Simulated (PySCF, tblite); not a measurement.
# C7H14BP: geometry, infrared bands and NMR shifts

Aim: predict the infrared bands and NMR shifts of C7H14BP (`C#C/C(=C/[BH2-][PH3+])CCC`).

Computed with tblite 0.8.0 and PySCF 2.14.0, with density-fitted response routines of our own, on a single molecule in the gas phase. Atoms are numbered from 0 throughout.

### Step 1. The molecule as given

23 atoms, charge 0, multiplicity 1; geometry from: force field or distance geometry start.

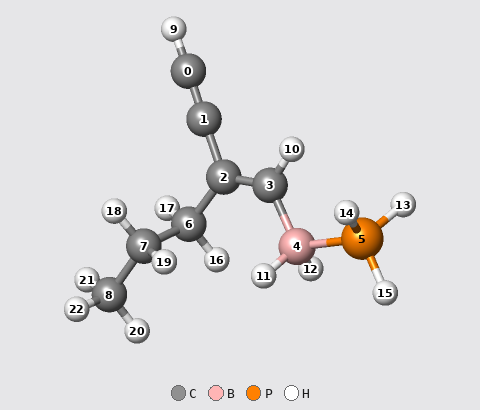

The starting geometry (carbon grey, boron pink, phosphorus orange, hydrogen white), atoms numbered.

### Step 2. Geometry optimisation with GFN2-xTB

The job: settings as JSON, then the geometry in Å.

```
{"job": {"kind": "relax", "xc": "GFN2-xTB", "basis": "xTB"}, "charge": 0, "multiplicity": 1}
C      0.540700     3.028700    -2.189000
C      0.400900     1.974600    -1.640600
C      0.261800     0.696300    -0.959900
C      1.355400     0.079700    -0.526300
B      1.359800    -1.336200     0.224100
P      3.126700    -1.833300     0.675000
C     -1.148200     0.166300    -0.783200
C     -1.728500     0.617000     0.568800
C     -3.138000     0.057200     0.765200
H      0.638700     3.962300    -2.672800
H      2.318600     0.538800    -0.678700
H      0.707800    -1.283000     1.214100
H      0.902800    -2.165400    -0.495300
H      3.915400    -1.926900    -0.493500
H      3.679800    -0.853100     1.536900
H      3.108500    -3.078300     1.342800
H     -1.162800    -0.941300    -0.856700
H     -1.798400     0.541000    -1.598600
H     -1.775800     1.726200     0.605900
H     -1.086900     0.264000     1.406000
H     -3.128800    -1.043900     0.765100
H     -3.817400     0.422300    -0.041800
H     -3.536900     0.414100     1.753100
```

Command:

```sh
$ OMP_NUM_THREADS=1 python probes_run.py task.json out
```

This one command runs all jobs of the session in turn.

The program printed:

```text
step      E/eV     max force
  0    -700.74054    1.629
  1    -700.85349    2.964
  2    -700.99421    1.818
  3    -701.11782    0.703
  4    -701.19152    0.493
  5    -701.21549    0.357
  6    -701.23412    0.213
  7    -701.24190    0.203
  8    -701.25155    0.198
  9    -701.25959    0.219
 10    -701.26693    0.190
 11    -701.27107    0.131
 12    -701.27300    0.081
 13    -701.27411    0.080
 14    -701.27524    0.085
 15    -701.27649    0.105
 16    -701.27775    0.095
 17    -701.27881    0.098
 18    -701.27968    0.110
 19    -701.28057    0.102
 20    -701.28171    0.102
 21    -701.28313    0.123
 22    -701.28449    0.088
 23    -701.28542    0.067
 24    -701.28605    0.054
 25    -701.28664    0.067
 26    -701.28726    0.065
 27    -701.28776    0.055
 28    -701.28809    0.055
 29    -701.28834    0.043
 30    -701.28858    0.043
 31    -701.28881    0.031
 32    -701.28898    0.031
 33    -701.28910    0.035
 34    -701.28924    0.037
 35    -701.28944    0.037
 36    -701.28972    0.043
 37    -701.29004    0.043
 38    -701.29037    0.041
 39    -701.29075    0.049
 40    -701.29124    0.057
 41    -701.29185    0.068
 42    -701.29249    0.073
 43    -701.29310    0.070
 44    -701.29372    0.063
 45    -701.29439    0.058
 46    -701.29504    0.050
 47    -701.29552    0.047
 48    -701.29583    0.045
 49    -701.29608    0.040
 50    -701.29639    0.044
 51    -701.29676    0.051
 52    -701.29712    0.048
 53    -701.29741    0.045
 54    -701.29769    0.038
 55    -701.29801    0.039
 56    -701.29833    0.038
 57    -701.29855    0.027
 58    -701.29868    0.022
 59    -701.29880    0.025
 60    -701.29894    0.031
 61    -701.29910    0.036
 62    -701.29930    0.038
 63    -701.29954    0.037
 64    -701.29984    0.038
 65    -701.30011    0.036
 66    -701.30031    0.033
 67    -701.30048    0.035
 68    -701.30072    0.044
 69    -701.30106    0.050
 70    -701.30142    0.041
 71    -701.30166    0.037
 72    -701.30180    0.022
 73    -701.30191    0.026
 74    -701.30209    0.031
 75    -701.30222    0.028
 76    -701.30233    0.018
 77    -701.30243    0.020
 78    -701.30255    0.022
 79    -701.30266    0.017
 80    -701.30273    0.017
 81    -701.30277    0.014
 82    -701.30281    0.014
 83    -701.30286    0.019
 84    -701.30291    0.018
 85    -701.30295    0.013
 86    -701.30299    0.012
 87    -701.30304    0.017
 88    -701.30310    0.027
 89    -701.30319    0.030
 90    -701.30330    0.033
 91    -701.30344    0.025
 92    -701.30359    0.027
 93    -701.30373    0.028
 94    -701.30389    0.036
 95    -701.30406    0.037
 96    -701.30424    0.027
 97    -701.30438    0.025
 98    -701.30448    0.022
 99    -701.30457    0.022
100    -701.30464    0.019
101    -701.30474    0.014
102    -701.30478    0.014
103    -701.30482    0.023
104    -701.30483    0.062
105    -701.30486    0.009
```

The steps of the relaxation: (not every step is listed)

```
step  energy from step 0 (eV)  largest force (eV/Å)
   0                   0.0000                1.6294
   1                  -0.1129                2.9641
   2                  -0.2537                1.8184
   3                  -0.3773                0.7028
   4                  -0.4510                0.4926
   5                  -0.4750                0.3572
   6                  -0.4936                0.2130
   7                  -0.5014                0.2030
   8                  -0.5110                0.1984
  17                  -0.5383                0.0975
  26                  -0.5467                0.0647
  35                  -0.5489                0.0370
  44                  -0.5532                0.0633
  53                  -0.5569                0.0451
  62                  -0.5588                0.0382
  71                  -0.5611                0.0372
  80                  -0.5622                0.0168
  89                  -0.5626                0.0305
  98                  -0.5639                0.0218
 100                  -0.5641                0.0191
 101                  -0.5642                0.0145
 102                  -0.5642                0.0140
 103                  -0.5643                0.0229
 104                  -0.5643                0.0618
 105                  -0.5643                0.0095
```

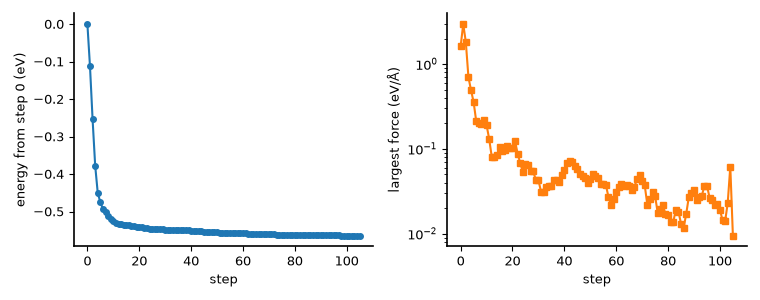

Energy and largest force along the relaxation.

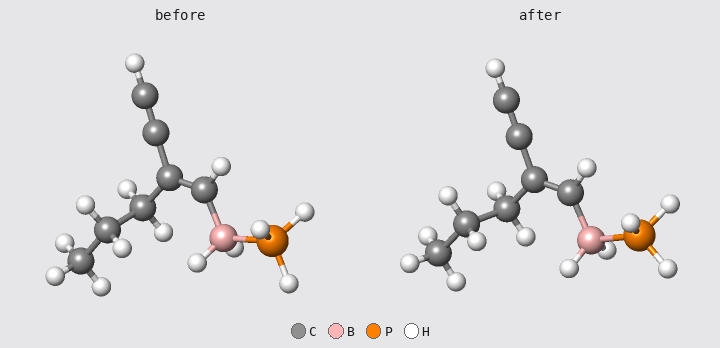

The geometry before (left) and after (right).

Close pairs (by a distance rule), those that changed most:

```
  bond  before (Å)  after (Å)  change (Å)
 B4–P5       1.890      1.928      +0.038
 C1–C2       1.455      1.417      -0.037
C8–H22       1.124      1.088      -0.036
P5–H14       1.418      1.384      -0.033
P5–H13       1.413      1.385      -0.028
C8–H21       1.116      1.088      -0.028
P5–H15       1.413      1.386      -0.027
C6–H16       1.110      1.090      -0.020
```

The end geometry stands in the next job.

### Step 3. Infrared spectrum with GFN2-xTB

The job: settings as JSON, then the geometry in Å.

```
{"job": {"kind": "ir", "xc": "GFN2-xTB", "basis": "xTB"}, "charge": 0, "multiplicity": 1}
C      0.469679     2.972373    -1.955939
C      0.365545     1.884882    -1.455762
C      0.240479     0.599590    -0.871323
C      1.319535    -0.091651    -0.487434
B      1.328306    -1.545511     0.190244
P      3.200141    -1.817689     0.565834
C     -1.170803     0.104119    -0.702199
C     -1.847140     0.765567     0.502139
C     -3.280103     0.277825     0.674312
H      0.565146     3.922389    -2.390867
H      2.277667     0.403693    -0.668054
H      0.786197    -1.617388     1.252408
H      1.017690    -2.444151    -0.534484
H      4.094382    -1.754064    -0.489358
H      3.838388    -0.886748     1.367337
H      3.722483    -2.951489     1.168538
H     -1.154912    -0.976623    -0.559966
H     -1.747985     0.332863    -1.602739
H     -1.840354     1.850310     0.367771
H     -1.271061     0.535692     1.401479
H     -3.297240    -0.798014     0.836439
H     -3.868129     0.499444    -0.214300
H     -3.752663     0.761565     1.526566
```

The program printed:

```text
mode    cm-1     km/mol
  1       8.5      6.24
  2      34.3      0.98
  3      77.0      1.91
  4      83.1      3.76
  5     112.5      0.71
  6     150.0      7.65
  7     165.3      4.47
  8     202.5      0.90
  9     214.3      0.37
 10     237.1      0.16
 11     314.0      1.28
 12     320.5      2.43
 13     350.8      0.19
 14     393.1      3.35
 15     419.3      1.16
 16     488.7      4.42
 17     547.5      8.08
 18     588.8      1.44
 19     648.2      9.20
 20     669.7      9.25
 21     705.4      0.10
 22     782.8      7.84
 23     826.9      2.97
 24     838.0      4.77
 25     897.0      1.91
 26     926.3     44.82
 27     934.7     11.28
 28     948.9     58.93
 29     981.0    312.76
 30    1066.1     95.81
 31    1077.8      1.45
 32    1092.3      0.66
 33    1102.3     17.72
 34    1118.5      4.45
 35    1121.5     20.43
 36    1169.5     22.67
 37    1187.3      4.74
 38    1235.0      0.65
 39    1277.2      0.04
 40    1281.2      0.32
 41    1324.7      4.66
 42    1355.5      3.78
 43    1413.8      0.61
 44    1474.4      0.26
 45    1496.2      0.04
 46    1505.4      2.22
 47    1507.5      1.13
 48    1650.7     14.93
 49    2246.6     11.25
 50    2337.8    148.88
 51    2368.5    158.18
 52    2371.8    119.01
 53    2393.0    179.60
 54    2410.9    130.97
 55    2912.0    104.53
 56    2954.2     17.74
 57    2966.2     42.69
 58    2980.2     36.89
 59    3006.4     27.42
 60    3025.7     57.19
 61    3028.2     63.35
 62    3033.6     35.90
 63    3389.2      0.26
```

The strongest bands and the atoms that carry them (share of the mass-weighted mode):

```
cm⁻¹  km/mol                         atoms
 981   312.8   H11 22 %, B4 20 %, H12 19 %
1066    95.8  H15 28 %, H13 23 %, H14 22 %
2338   148.9  H15 60 %, H13 21 %, H14 17 %
2368   158.2            H13 53 %, H15 34 %
2372   119.0            H14 69 %, H13 22 %
2393   179.6            H12 65 %, H11 23 %
2411   131.0            H11 69 %, H12 26 %
2912   104.5                      H10 93 %
```

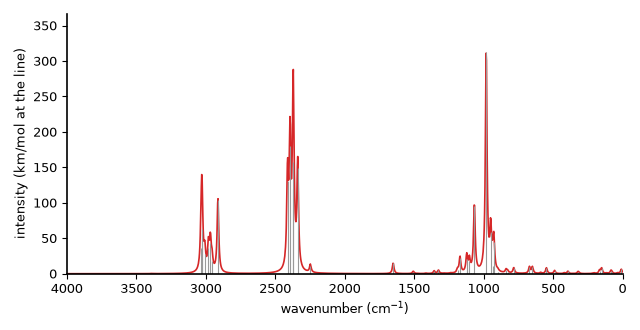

The infrared spectrum from these modes, unscaled. Lines are broadened to a width of 14 cm⁻¹ (Lorentzian).

### Step 4. NMR shieldings: PBE0/pcSseg-1

The job, as its differences from that of step 3:

```diff
@@ -1,2 +1,2 @@
-{"job": {"kind": "ir", "xc": "GFN2-xTB", "basis": "xTB"}, "charge": 0, "multiplicity": 1}
+{"job": {"kind": "nmr", "xc": "PBE0", "basis": "pcSseg-1"}, "charge": 0, "multiplicity": 1}
 C      0.469679     2.972373    -1.955939
```

With the program's defaults for keys left out, this is: GIAO PBE0/pcSseg-1 NMR shielding, non-relativistic, gas phase.

The program printed:

```text
coarse grid: 18992 points
cycle   1  E = -640.5534331418  dE =  1.005e+00  |g| = 5.548e-01  |ddm| = 4.366e+00
cycle   2  E = -640.5384092883  dE =  1.502e-02  |g| = 6.023e-01  |ddm| = 1.687e+00
cycle   3  E = -640.6438889360  dE = -1.055e-01  |g| = 1.367e-01  |ddm| = 9.268e-01
cycle   4  E = -640.6483720747  dE = -4.483e-03  |g| = 5.334e-02  |ddm| = 1.704e-01
cycle   5  E = -640.6490133301  dE = -6.413e-04  |g| = 2.098e-02  |ddm| = 5.833e-02
cycle   6  E = -640.6491123342  dE = -9.900e-05  |g| = 6.517e-03  |ddm| = 2.266e-02
cycle   7  E = -640.6491222146  dE = -9.880e-06  |g| = 1.843e-03  |ddm| = 7.537e-03
final grid: 176800 points
cycle   8  E = -640.7042400898  dE = -5.162e-05  |g| = 9.948e-03  |ddm| = 5.641e-02
cycle   9  E = -640.7042208045  dE =  1.929e-05  |g| = 1.309e-02  |ddm| = 2.503e-02
cycle  10  E = -640.7042646345  dE = -4.383e-05  |g| = 3.346e-03  |ddm| = 1.526e-02
cycle  11  E = -640.7042673422  dE = -2.708e-06  |g| = 4.172e-04  |ddm| = 2.654e-03
cycle  12  E = -640.7042673798  dE = -3.757e-08  |g| = 1.557e-04  |ddm| = 6.260e-04
cycle  13  E = -640.7042673850  dE = -5.209e-09  |g| = 6.839e-05  |ddm| = 2.117e-04
cycle  14  E = -640.7042673862  dE = -1.236e-09  |g| = 1.493e-05  |ddm| = 8.431e-05
cycle  15  E = -640.7042673863  dE = -6.207e-11  |g| = 2.282e-06  |ddm| = 1.942e-05
converged SCF energy = -640.7042673863

GIAO shielding tensors (ppm)
atom      isotropic    diamagn.    paramagn.     s11        s22        s33       span
  0 C      105.922     260.341    -154.419     47.808     58.962    210.996    163.188
  1 C       94.086     252.569    -158.482    -17.569      1.007    298.820    316.389
  2 C       49.998     255.967    -205.969    -62.962     62.909    150.048    213.010
  3 C       37.264     257.635    -220.371    -86.789     45.574    153.008    239.797
  4 B      144.755     184.600     -39.846    136.835    140.400    157.028     20.193
  5 P      484.874     966.428    -481.554    446.664    461.437    546.520     99.856
  6 C      144.811     249.095    -104.283    125.038    144.833    164.563     39.525
  7 C      159.961     248.071     -88.110    145.455    162.764    171.665     26.210
  8 C      169.455     244.827     -75.372    158.897    161.784    187.685     28.788
  9 H       29.335      35.179      -5.844     24.973     25.495     37.536     12.562
 10 H       25.518      34.269      -8.751     21.275     23.029     32.250     10.975
 11 H       29.732      29.445       0.288     25.131     31.363     32.703      7.572
 12 H       29.581      29.102       0.479     25.345     30.677     32.721      7.376
 13 H       28.051      28.181      -0.130     24.129     24.848     35.175     11.046
 14 H       28.064      29.158      -1.094     24.232     24.973     34.988     10.756
 15 H       27.896      26.716       1.180     23.656     23.988     36.045     12.389
 16 H       29.312      33.844      -4.533     25.082     29.781     33.072      7.990
 17 H       29.798      31.812      -2.014     26.196     29.573     33.626      7.430
 18 H       29.917      31.510      -1.593     24.678     30.634     34.439      9.762
 19 H       30.367      32.738      -2.371     25.775     30.739     34.587      8.812
 20 H       30.733      29.007       1.726     26.228     29.521     36.450     10.222
 21 H       30.835      27.858       2.977     26.612     29.006     36.886     10.275
 22 H       30.452      26.909       3.543     25.935     27.523     37.896     11.961
```

Wall time 95 s (1 thread of Arm Neoverse N1, shared host); peak memory 1.1 GiB.

The references, computed at this level on geometries of the same kind, shield at (ppm): 1H TMS 31.72, 13C TMS 186.9, 31P H3PO4 318.4, 11B BF3·OEt2 100.1. Their shielding less the atom's gives the shift. The references are single molecules in the gas phase, so shifts against H2O, NH3, PH3, H3PO4 or CFCl3 are not on the usual liquid scales and can be off by tens of ppm. Atoms listed in one row are averaged.

```
        atoms                           environment  σ (ppm)  δ (ppm)  δ scaled to CDCl3
           C3                             alkene CH     37.3    149.7              144.2
           C2       fully substituted alkene carbon     50.0    136.9              131.7
           C1                         alkyne carbon     94.1     92.8               88.7
           C0                terminal alkyne carbon    105.9     81.0               77.1
           C6                       allylic sp3 CH2    144.8     42.1               39.2
           C7                               sp3 CH2    160.0     27.0               24.4
           C8                         methyl carbon    169.5     17.5               15.1
          H10              hydrogen on an alkene CH    25.52     6.20               5.95
H13, H14, H15  hydrogen on a phosphorus bonded to B    28.00     3.71                  –
           H9  hydrogen on a terminal alkyne carbon    29.33     2.38               2.35
     H16, H17        hydrogen on an allylic sp3 CH2    29.55     2.16               2.14
     H11, H12    hydrogen on a boron bonded to C, P    29.66     2.06                  –
     H18, H19                hydrogen on an sp3 CH2    30.14     1.58               1.59
H20, H21, H22           hydrogen on a methyl carbon    30.67     1.04               1.09
           B4             boron bonded to C, P, 2 H    144.8    -44.7                  –
           P5           phosphorus bonded to B, 3 H    484.9   -166.5                  –
```

The scaled column applies a straight-line fit of computed shieldings to shifts measured in CDCl3 (root-mean-square error 0.16 ppm for H, 1.9 ppm for C).

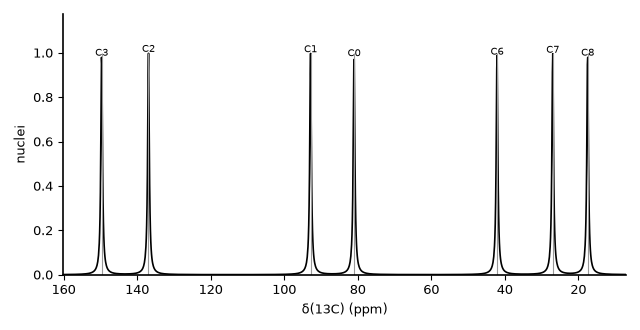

13C lines at the computed shifts, without couplings. Lines are broadened to a width of 0.53 ppm (Lorentzian).

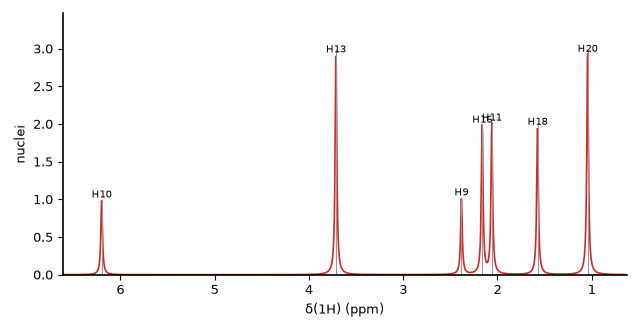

1H lines at the computed shifts, without couplings. Lines are broadened to a width of 0.02 ppm (Lorentzian).

Charges from the same density, by scheme (e):

```
atoms  Mulliken    IAO  Hirshfeld  ESP fit
   C0     -0.42  -0.27      -0.13    -0.47
   C1      0.44  -0.02      -0.04     0.08
   C2     -0.40  -0.01       0.01    -0.17
   C3     -0.18  -0.23      -0.11    -0.24
   B4     -0.10  -0.48      -0.09     0.08
   P5      0.06   0.59       0.33     0.23
   C6     -0.14  -0.25      -0.06     0.08
   C7     -0.28  -0.24      -0.06     0.21
   C8     -0.26  -0.42      -0.12    -0.35
```

IAO charges:

C0 -0.27; C1 -0.02; C2 -0.01; C3 -0.23; B4 -0.48; P5 0.59; C6 -0.25; C7 -0.24; C8 -0.42; H9 0.20; H10 0.12; H11 0.02; H12 0.02; H13 0.00; H14 0.00; H15 0.01; H16 0.14; H17 0.14; H18 0.13; H19 0.13; H20 0.13; H21 0.13; H22 0.14

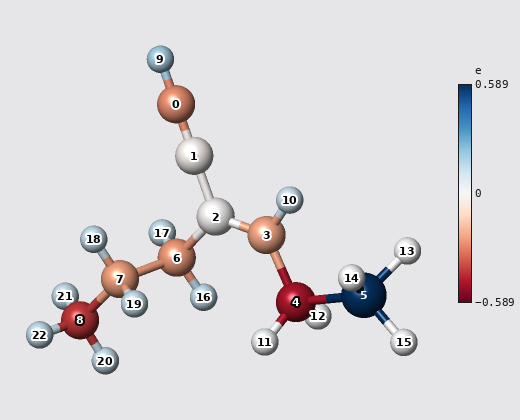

IAO charges, as colours on the atoms.

Mayer bond orders: C0–C1 2.36, C1–C2 1.02, C2–C3 1.95, C3–B4 0.86, B4–P5 0.72, C2–C6 1.09, C6–C7 1.01, C7–C8 1.07.

### Step 5. Results

| quantity | value |
| --- | --- |
| strongest single infrared mode (GFN2-xTB) | 981 cm⁻¹, 313 km/mol |
| zero-point energy (GFN2-xTB) | 114.0 kcal/mol |
| 13C shifts against TMS (PBE0/pcSseg-1) | 149.7, 136.9, 92.8, 81.0, 42.1, 27.0, 17.5 ppm |
| 1H shifts against TMS (PBE0/pcSseg-1, means over atoms taken as alike) | 6.20, 3.71, 2.38, 2.16, 2.06, 1.58, 1.04 ppm |
| 11B shifts against BF3·OEt2 (PBE0/pcSseg-1) | -44.7 ppm |
| 31P shifts against H3PO4 (PBE0/pcSseg-1) | -166.5 ppm |

In words: Over 105 steps the energy fell by 0.564 eV; of the close pairs, B4–P5 changed most, 1.890 to 1.928 Å. No mode is imaginary among the 63: a minimum at this level. The strongest single mode, at 981 cm⁻¹, has its largest shares on H11, B4 and H12 (the list is cut at 3 atoms). GFN2-xTB is a fitted tight-binding method: band positions and strengths are rough. Its intensities can rank the bands wrongly. H10 (hydrogen on an alkene CH) lies farthest downfield among hydrogen, at 6.20 ppm; olefinic region. At PBE0/pcSseg-1: Shielding is most anisotropic at C1 (span 316 ppm, paramagnetic term -158 ppm).
